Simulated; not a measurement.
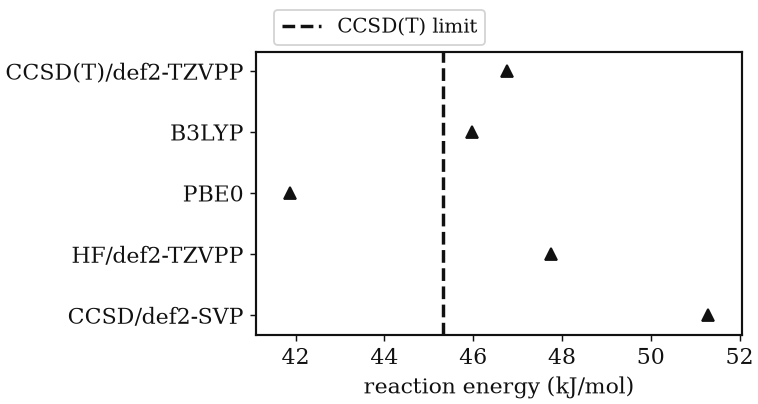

Electronic reaction energy of CH₇AlO₂Si (C[O][Al]([OH])[SiH3]) + NH₃ (N) → AlSiNH₆O ([NH2][Al]([OH])[SiH3]) + CH₄O (CO) (SMILES in brackets) at several levels (functionals in def2-TZVPP unless a basis is named), isolated molecules at PBE0-D4 triple-zeta geometries, minima by their frequencies, no zero-point or thermal terms. The line is frozen-core CCSD(T) at the basis limit (MP2 extrapolated from triple and quadruple zeta, plus CCSD(T) less MP2 in a smaller set). The distance of CCSD(T)/def2-TZVPP and CCSD/def2-SVP to the limit includes basis error.

### What range do the values span, the line included?

From 41.9 kJ/mol (PBE0) to 51.3 kJ/mol (CCSD/def2-SVP).

### Which level comes closest to the line (CCSD(T) limit), and which misses most?

Closest B3LYP (46.0 kJ/mol), against 45.3 kJ/mol; farthest CCSD/def2-SVP (51.3 kJ/mol).

Known limits of this run: one conformer of each flexible molecule.
